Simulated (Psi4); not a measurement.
## Field calculation, with input and output: N$_{2}$

System: N$_{2}$.
Method: SCS-DLPNO-MP2/6-31G**, RHF, in an applied electric field (Psi4 1.11).

The geometry comes from this level: PBE0-D4/def2-TZVP.

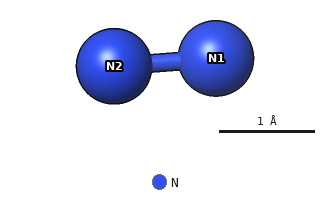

Fig. 1: The structure (ball-and-stick view, seen at a tilt; atoms are numbered from 1 in the order of the input).

### Input (job.in)
```
memory 1.6 GB

molecule geom {
  N      0.465500    -0.150300     0.239800
  N     -0.465500     0.150300    -0.239800
  symmetry c1
  no_reorient
  no_com
}

set basis 6-31G**
set scf_type df
set freeze_core true
set pno_convergence tight
set perturb_h true
set perturb_with dipole
set perturb_dipole [-0.0, -0.001, -0.0]

e = energy("scs-dlpno-mp2")
print_variables()
```

Hardware: 1 thread of INTEL XEON PLATINUM @ 2.30GHz (Emerald Rapids), 24 GiB of memory available, shared host.

Launch command:
```bash
psi4 -n 1 job.in job.out
```

### Output
```
Psi4 1.11 release

   => Loading Basis Set <=

    Name: 6-31G**
    Role: ORBITAL
    Keyword: BASIS

         ---------------------------------------------------------
                                   SCF
                              RHF Reference
                        1 Threads,   1525 MiB Core
         ---------------------------------------------------------

  ==> Geometry <==

    Molecular point group: c1
    Full point group: D_inf_h

    Geometry (in Angstrom), charge = 0, multiplicity = 1:

       Center              X                  Y                   Z               Mass
    ------------   -----------------  -----------------  -----------------  -----------------
         N            0.465500000000    -0.150300000000     0.239800000000    14.003074004430
         N           -0.465500000000     0.150300000000    -0.239800000000    14.003074004430

  Running in c1 symmetry.

  Rotational constants: A = ************  B =      2.02816  C =      2.02816 [cm^-1]
  Rotational constants: A = ************  B =  60802.68807  C =  60802.68807 [MHz]
  Nuclear repulsion =   23.798341769446314

  Charge       = 0
  Multiplicity = 1
  Electrons    = 14
  Nalpha       = 7
  Nbeta        = 7

  ==> Algorithm <==

  SCF Algorithm Type is DF.
  DIIS enabled.
  MOM disabled.
  Fractional occupation disabled.
  Guess Type is SAD.
  Energy threshold   = 1.00e-08
  Density threshold  = 1.00e-08
  Integral threshold = 1.00e-12

  ==> Primary Basis <==

  Basis Set: 6-31G**
    Blend: 6-31G**
    Number of shells: 12
    Number of basis functions: 30
    Number of Cartesian functions: 30
    Spherical Harmonics?: false
    Max angular momentum: 2

   => Loading Basis Set <=

    Name: (6-31G** AUX)
    Role: JKFIT
    Keyword: DF_BASIS_SCF

  ==> Integral Setup <==

  DFHelper Memory: AOs need 0.001 GiB; user supplied 1.118 GiB.
  SCF_SUBTYPE=INCORE selected. In-core MEM_DF algorithm will be used.
  Using in-core AOs.

  ==> MemDFJK: Density-Fitted J/K Matrices <==

    J tasked:                   Yes
    K tasked:                   Yes
    wK tasked:                   No
    Memory [MiB]:              1144
    Algorithm:                 Core
    Schwarz Cutoff:           1E-12
    Mask sparsity (%):       0.0000
    Fitting Condition:        1E-10

   => Auxiliary Basis Set <=

  Basis Set: (6-31G** AUX)
    Blend: CC-PVDZ-JKFIT
    Number of shells: 48
    Number of basis functions: 162
    Number of Cartesian functions: 162
    Spherical Harmonics?: false
    Max angular momentum: 3

  Perturbing V by -0.001000 mu(y).
  Minimum eigenvalue in the overlap matrix is 4.1890546040E-03.
  Reciprocal condition number of the overlap matrix is 7.8007803665E-04.
    Using symmetric orthogonalization.

  ==> Pre-Iterations <==

  SCF Guess: Superposition of Atomic Densities via on-the-fly atomic UHF (no occupation information).

   -------------------------
    Irrep   Nso     Nmo
   -------------------------
     A         30      30
   -------------------------
    Total      30      30
   -------------------------

  ==> Iterations <==

                           Total Energy        Delta E     RMS |[F,P]|

   @DF-RHF iter SAD:  -108.08657849740256   -1.08087e+02   0.00000e+00
   @DF-RHF iter   1:  -108.93797683427729   -8.51398e-01   3.31643e-03 ADIIS/DIIS
   @DF-RHF iter   2:  -108.94298808861322   -5.01125e-03   5.92607e-04 ADIIS/DIIS
   @DF-RHF iter   3:  -108.94319650758599   -2.08419e-04   1.51948e-04 ADIIS/DIIS
   @DF-RHF iter   4:  -108.94321111808456   -1.46105e-05   4.69864e-05 DIIS
   @DF-RHF iter   5:  -108.94321187472593   -7.56641e-07   2.49174e-05 DIIS
   @DF-RHF iter   6:  -108.94321209736138   -2.22635e-07   3.29591e-06 DIIS
   @DF-RHF iter   7:  -108.94321210238752   -5.02614e-09   1.83730e-07 DIIS
   @DF-RHF iter   8:  -108.94321210240517   -1.76499e-11   1.26843e-08 DIIS
   @DF-RHF iter   9:  -108.94321210240543   -2.55795e-13   2.30571e-09 DIIS
  Energy and wave function converged.

  ==> Post-Iterations <==

    Orbital Energies [Eh]
    ---------------------

    Doubly Occupied:

       1A    -15.694252     2A    -15.690672     3A     -1.479984
       4A     -0.773670     5A     -0.630737     6A     -0.615204
       7A     -0.615198

    Virtual:

       8A      0.174683     9A      0.174683    10A      0.587896
      11A      0.772239    12A      0.834298    13A      0.834426
      14A      0.838375    15A      1.016734    16A      1.016739
      17A      1.080060    18A      1.501098    19A      1.716797
      20A      1.716797    21A      1.862715    22A      1.862715
      23A      2.265086    24A      2.265086    25A      2.740359
      26A      2.953086    27A      2.953086    28A      3.250430
      29A      3.681622    30A      3.997685

    Final Occupation by Irrep:
              A
    DOCC [     7 ]
    NA   [     7 ]
    NB   [     7 ]

  @DF-RHF Final Energy:  -108.94321210240543

   => Energetics <=

    Nuclear Repulsion Energy =             23.7983417694463135
    One-Electron Energy =                -194.4836731785121060
    Two-Electron Energy =                  61.7421193066603564
    Total Energy =                       -108.9432121024054254

Computation Completed

Properties will be evaluated at   0.000000,   0.000000,   0.000000 [a0]

Properties computed using the SCF density matrix

 Multipole Moments:

 ------------------------------------------------------------------------------------
     Multipole            Electronic (a.u.)      Nuclear  (a.u.)        Total (a.u.)
 ------------------------------------------------------------------------------------

 L = 1.  Multiply by 2.5417464519 to convert [e a0] to [Debye]
 Dipole X            :         -0.0018281            0.0000000           -0.0018281
 Dipole Y            :          0.0064607            0.0000000            0.0064607
 Dipole Z            :         -0.0009417            0.0000000           -0.0009417
 Magnitude           :                                                    0.0067801

 ------------------------------------------------------------------------------------

	total time  =          1 seconds =       0.02 minutes

  //>>>>>>>>>>>>>>>>>>>>>>>>>>>>>>>>>>>//
  //             DLPNO-MP2             //
  //<<<<<<<<<<<<<<<<<<<<<<<<<<<<<<<<<<<//

   => Loading Basis Set <=

    Name: (6-31G** AUX)
    Role: RIFIT
    Keyword: DF_BASIS_MP2

   --------------------------------------------
                     DLPNO-MP2
   --------------------------------------------

  DLPNO convergence set to TIGHT.

  Detailed DLPNO thresholds and cutoffs:
    T_CUT_DO     = 5.000e-03
    T_CUT_PNO    = 1.000e-09
    T_CUT_DO_IJ  = 1.000e-05
    T_CUT_PRE    = 1.000e-06
    T_CUT_DO_PRE = 3.000e-02
    T_CUT_MKN    = 1.000e-03
    T_CUT_CLMO   = 1.000e-04
    T_CUT_CPAO   = 1.000e-04
    S_CUT        = 1.000e-08
    F_CUT        = 1.000e-05

  ==> Boys Localizer <==

    Convergence =   1.000E-12
    Maxiter     =        1000

    Iteration                   Metric       Residual
    @Boys    0   4.8917229804460902E-04              -
    @Boys    1   4.7536394695015609E+00   9.716720E+03
    @Boys    2   6.4592366900654579E+00   3.587982E-01
    @Boys    3   6.5721034179891555E+00   1.747369E-02
    @Boys    4   6.5723338690958615E+00   3.506505E-05
    @Boys    5   6.5723412674589037E+00   1.125683E-06
    @Boys    6   6.5723416251160192E+00   5.441852E-08
    @Boys    7   6.5723416435771940E+00   2.808919E-09
    @Boys    8   6.5723416437187794E+00   2.154261E-11
    @Boys    9   6.5723416437196054E+00   1.256791E-13

    Boys Localizer converged.

  ==> Forming Local MO Domains <==

    Auxiliary BFs per Local MO:
      Average =  112 AUX BFs (2 atoms)
      Min     =  112 AUX BFs (2 atoms)
      Max     =  112 AUX BFs (2 atoms)

    Projected AOs per Local MO:
      Average =   30 PAOs (2 atoms)
      Min     =   30 PAOs (2 atoms)
      Max     =   30 PAOs (2 atoms)

    Local MOs per Local MO:
      Average =    5 LMOs
      Min     =    5 LMOs
      Max     =    5 LMOs

    Screened 0 of 25 LMO pairs (0.00 %)
             0 pairs met overlap criteria
             5 pairs met energy criteria

    Screened LMO pair energy =  0.000000000000

  ==> Merging LMO Domains into LMO Pair Domains <==

    Auxiliary BFs per Local MO pair:
      Average =  112 AUX BFs (2 atoms)
      Min     =  112 AUX BFs (2 atoms)
      Max     =  112 AUX BFs (2 atoms)

    Local MOs per Local MO pair:
      Average =    5 LMOs
      Min     =    5 LMOs
      Max     =    5 LMOs

    Projected AOs per Local MO pair:
      Average =   30 PAOs (2 atoms)
      Min     =   30 PAOs (2 atoms)
      Max     =   30 PAOs (2 atoms)

    Coefficient sparsity in AO -> LMO transform:   0.00 %
    Coefficient sparsity in AO -> PAO transform:   0.00 %
    Coefficient sparsity in combined transforms:   0.00 %

    Storing transformed LMO/PAO integrals in sparse format.
    Required memory: 0.000 GiB (0.00 % reduction from dense format)

  ==> Transforming 3-Index Integrals to LMO/PAO basis <==

  ==> Forming Pair Natural Orbitals <==

    Natural Orbitals per Local MO pair:
      Avg:  23 NOs
      Min:  23 NOs
      Max:  23 NOs

    PNO truncation energy = 0.000000000000

  ==> Local MP2 <==

    E_CONVERGENCE = 1.00e-06
    R_CONVERGENCE = 1.00e-06

                     Corr. Energy    Delta E     Max R
  @LMP2 iter   0:  -0.300778913932 -3.008e-01  1.635e-03
  @LMP2 iter   1:  -0.307226118630 -6.447e-03  5.431e-04
  @LMP2 iter   2:  -0.307591796077 -3.657e-04  1.589e-04
  @LMP2 iter   3:  -0.307634628500 -4.283e-05  3.931e-05
  @LMP2 iter   4:  -0.307636477142 -1.849e-06  5.065e-06
  @LMP2 iter   5:  -0.307636518944 -4.180e-08  9.353e-07

  Total DLPNO-MP2 Correlation Energy:  -0.307636518944
    MP2 Correlation Energy:            -0.307636518944
    LMO Truncation Correction:          0.000000000000
    PNO Truncation Correction:          0.000000000000

	total time  =          0 seconds =       0.00 minutes

  Variable Map:
  ----------------------------------------------------------------------------
  "CURRENT CORRELATION ENERGY"           =>      -0.298051992404
  "CURRENT ENERGY"                       =>    -109.241264094809
  "CURRENT REFERENCE ENERGY"             =>    -108.943212102405
  "CUSTOM SCS-MP2 CORRELATION ENERGY"    =>      -0.298051992404
  "CUSTOM SCS-MP2 TOTAL ENERGY"          =>    -109.241264094809
  "DD SOLVATION ENERGY"                  =>       0.000000000000
  "HF KINETIC ENERGY"                    =>     108.496742473685
  "HF POTENTIAL ENERGY"                  =>    -217.439954576090
  "HF TOTAL ENERGY"                      =>    -108.943212102405
  "HF VIRIAL RATIO"                      =>       2.004115051001
  "MP2 CORRELATION ENERGY"               =>      -0.307636518944
  "MP2 DOUBLES ENERGY"                   =>      -0.307636518944
  "MP2 OPPOSITE-SPIN CORRELATION ENERGY" =>      -0.225584407026
  "MP2 SAME-SPIN CORRELATION ENERGY"     =>      -0.082052111918
  "MP2 SINGLES ENERGY"                   =>       0.000000000000
  "MP2 TOTAL ENERGY"                     =>    -109.250848621349
  "NUCLEAR REPULSION ENERGY"             =>      23.798341769446
  "ONE-ELECTRON ENERGY"                  =>    -194.483673178512
  "PCM POLARIZATION ENERGY"              =>       0.000000000000
  "PE ENERGY"                            =>       0.000000000000
  "SCF ITERATION ENERGY"                 =>    -108.943212102405
  "SCF ITERATIONS"                       =>       9.000000000000
  "SCF TOTAL ENERGY"                     =>    -108.943212102405
  "SCS-MP2 CORRELATION ENERGY"           =>      -0.298051992404
  "SCS-MP2 TOTAL ENERGY"                 =>    -109.241264094809
  "TWO-ELECTRON ENERGY"                  =>      61.742119306660

  Array Variable Map:
  ----------------------------------------------------------------------------
  "CURRENT DIPOLE"                       =>      -0.001828064887 ... -0.000941718498 1 by 3
  "SCF DIPOLE"                           =>      -0.001828064887 ... -0.000941718498 1 by 3
  "SCF TOTAL ENERGIES"                   =>    -108.086578497403 ... -108.943212102405 1 by 10

    Psi4 run time: 0:00:00.43
```

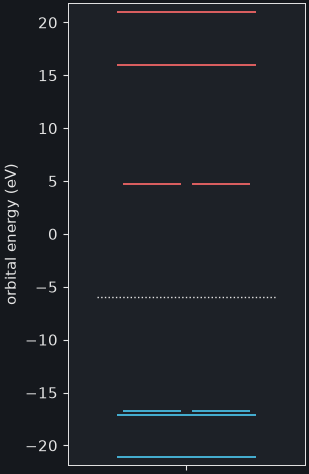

Fig. 2: Orbital energies near the frontier (SCF reference); the dotted line parts filled from empty levels, and levels within 0.02 eV of each other stand side by side. Highest filled −16.74 eV, lowest empty 4.75 eV, 21.49 eV apart.

### Summary

```tsv
quantity	value
outcome	converged
total energy	−109.241264 hartree
SCF energy	−108.943212 hartree
MP2 energy	−109.250849 hartree
correlation energy	−0.298052 hartree
basis functions	30
HOMO of the SCF reference	−16.74 eV
LUMO of the SCF reference	4.75 eV
wall time	1.2 s
peak memory	0.19 GiB
```
